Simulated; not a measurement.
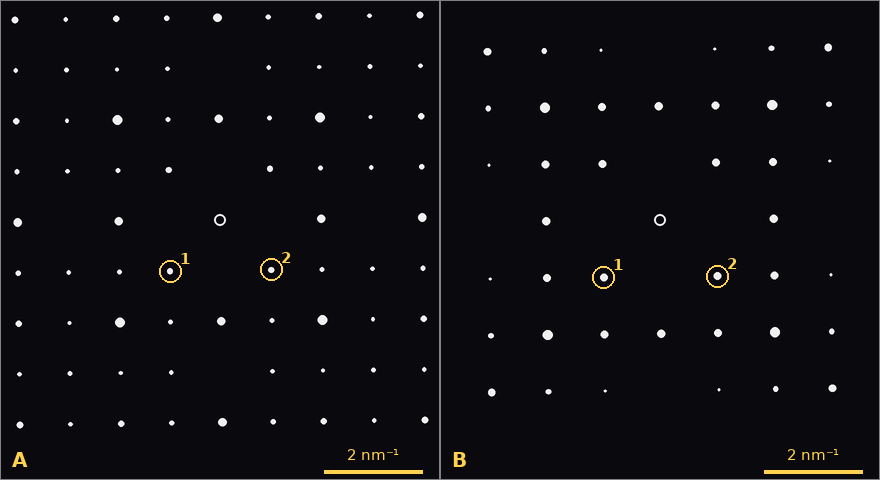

Kinematic electron diffraction patterns (120 kV, B = 0.5 Å², same scale) along [001] of the run's own cell, for the start and the end of one relaxation of Rb2Al with the program, DFT PBE, scalar-relativistic, plane waves, PAW. k mesh 6×6×8. The start is a generated model structure, and the relaxation ends in the nearest stationary point of its symmetry, not necessarily the ground state. Spot 1 is -1 -1 0 and spot 2 is 1 -1 0 in both.

Start structure:

```
CELL_PARAMETERS angstrom
8.60486 0.00000 0.00000
0.00000 8.60486 0.00000
0.00000 0.00000 5.33621
ATOMIC_POSITIONS crystal
Rb 0.29550 0.29550 0.00000
Rb 0.20450 0.79550 0.50000
Rb 0.70450 0.70450 0.00000
Rb 0.79550 0.20450 0.50000
Al 0.00000 0.00000 0.00000
Al 0.50000 0.50000 0.50000
```

Question: Which pattern belongs to the start structure, and which to the relaxed one?

Answer: B is the start: its cell gives d(1) = 6.085 Å, d(2) = 6.085 Å and an angle of 90.0°. A is the relaxed structure, with d(1) = 6.832 Å (+12.3 %), d(2) = 6.832 Å (+12.3 %) and 90.0°.

Question: Name reflections whose intensity changes strongly on relaxation.

Answer: 1 -2 0 goes from 39 to 4 % of the strongest spot; 2 -3 0 goes from 9 to 1.8 % of the strongest spot; 1 -1 0 goes from 34 to 13 % of the strongest spot.

Question: Summarise the relaxation behind the change.

Answer: The volume changed by -7.4 % to 60.97 Å³ an atom; with the mean shift removed, the atoms moved by up to 0.39 Å relative to the cell; the space group stayed P4_2/mnm (No. 136); the free energy fell by 48 meV an atom. Relaxed cell: a = 9.662 Å, b = 9.662 Å, c = 3.919 Å, α = 90.00°, β = 90.00°, γ = 90.00°.

The PBE cell relaxation behind this (6 atoms in its input) took 2.9 min of wall time on one thread of Intel Xeon 6975P-C (Granite Rapids), with a peak memory of 0.79 GiB. The command was `dft run input.yaml --threads 1 --pin off --max-ram 2560MiB --backend cpu --events-out ev --progress --plain --runs-dir out`. The host was shared with other jobs. The program was a development build.
